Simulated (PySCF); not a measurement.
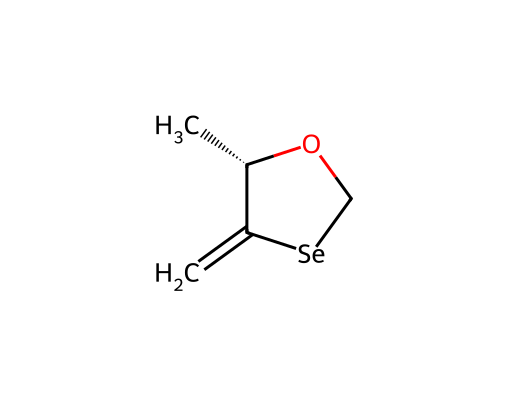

Figure drawn from computed geometries.

A structural formula.

**Write the SMILES.**

C=C1[Se]CO[C@H]1C

**Give the formula, hydrogens included.**

C5H8OSe.

**An optimisation with GFN2-xTB gave a structure of which point group?**

C1.

Run time: the run behind this (15 atoms in its input) took 1.9 min of wall time on one thread of Intel Xeon at 2.7 GHz, with a peak memory of 1.2 GiB. The host was shared with other jobs.
